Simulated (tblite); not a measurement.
Run report: C2H7BrSi, frequency calculation

C2H7BrSi, SMILES C[SiH](C)Br, computed with GFN2-xTB harmonic vibrations, gas phase (tblite 0.8.0).

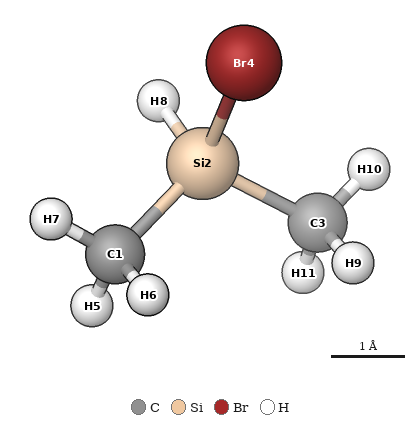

The input geometry (ball-and-stick view, seen at a tilt; atoms are numbered from 1 in the order of the input).

## Results in brief

| quantity | value |
| --- | --- |
| outcome | converged |
| total energy | −372.8663 eV |
| zero-point energy | 51.9630 kcal/mol |
| hardware | 1 CPU thread, shared host |
| peak memory | 0.18 GiB |

## Input
```
{"job": {"kind": "ir", "xc": "GFN2-xTB", "basis": "xTB"}, "charge": 0, "multiplicity": 1}
C     -1.460622    -0.682686    -0.046998
Si    -0.139715     0.669964    -0.118737
C      1.611493    -0.044874    -0.073611
Br    -0.383998     1.924516     1.720106
H     -1.400504    -1.332894    -0.914921
H     -1.345866    -1.301533     0.840257
H     -2.460037    -0.256449    -0.020666
H     -0.343604     1.607100    -1.219617
H      1.766655    -0.657923     0.811454
H      2.359602     0.743350    -0.059228
H      1.802021    -0.665899    -0.944004
```

The first line tells a small driver script what to run in tblite; the rest is the geometry in Å.

Run as:
```bash
OMP_NUM_THREADS=1 python <driver script> task.json out
```

## The program's output
```
mode    cm-1     km/mol
  1     107.5      0.12
  2     117.9      0.50
  3     143.3      7.46
  4     156.1      3.45
  5     201.5     17.46
  6     382.0     12.25
  7     613.4     82.07
  8     650.6    135.97
  9     713.6     53.98
 10     770.9      5.70
 11     802.4      0.03
 12     841.0    181.17
 13     841.6    105.53
 14     853.3    333.43
 15    1378.5     29.37
 16    1380.6     11.88
 17    1473.4      0.05
 18    1477.0      1.33
 19    1477.3      0.51
 20    1482.1      1.04
 21    2286.6    262.05
 22    3021.2     10.92
 23    3024.8     35.75
 24    3033.9     39.96
 25    3035.3      4.09
 26    3041.2      2.72
 27    3042.2     27.26
```

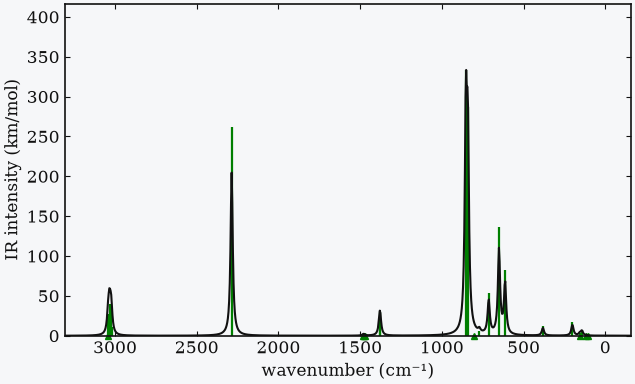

Harmonic infrared spectrum, unscaled: sticks (degenerate modes added up, dark ones marked on the axis) with a Lorentzian envelope of 16 cm⁻¹ full width, scaled to the tallest stick. 27 modes from 108 to 3042 cm⁻¹, none imaginary. The strongest line is at 853 cm⁻¹ (333 km/mol).

The GFN2-xTB harmonic vibrations run behind this (11 atoms in its input) took 0.2 s on one thread of Arm Neoverse V2. The machine was shared with other jobs.
